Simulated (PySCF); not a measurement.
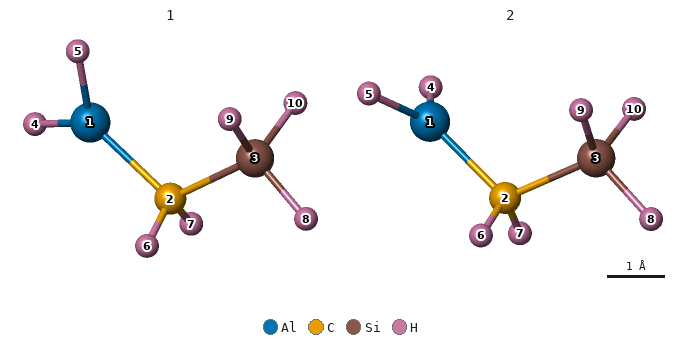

Two geometries of CH7AlSi, drawn at one scale. One is the start of a relaxation, the other its converged end. The picture is a ball-and-stick view, seen at a tilt.

The calculation used PySCF, PBE0-D3(BJ)/def2-SVP geometry optimisation, gas phase. 

Q: Which one is relaxed?

A: Structure 2 is the relaxed one. The start comes from GFN2-xTB. Its atoms were then displaced at random by about 0.01 Å. The energy falls by 15.9 kJ/mol in 20 geometry steps. H4 moves most after the best rigid fit: 1.19 Å. Largest moves by element: H 1.19 Å, C 0.17 Å, Si 0.16 Å, Al 0.06 Å. Among the contacts that change: Si3–H8 1.436 → 1.497 Å, C2–Si3 1.921 → 1.878 Å, Si3–H9 1.457 → 1.498 Å, Al1–C2 1.994 → 1.954 Å. Among the angles between lasting bonds that change: H4–Al1–H5 112.5° → 120.2°, C2–Al1–H4 126.9° → 120.0°, C2–Si3–H8 109.5° → 112.5°. Among other motions, groups turn about Al1–C2 by about 65°.

Timing: the PBE0-D3(BJ)/def2-SVP geometry optimisation behind this (10 atoms in its input) took 41 s (wall time) on one thread of Arm Neoverse V1, with a peak memory of 0.37 GiB. The host was shared with other jobs.
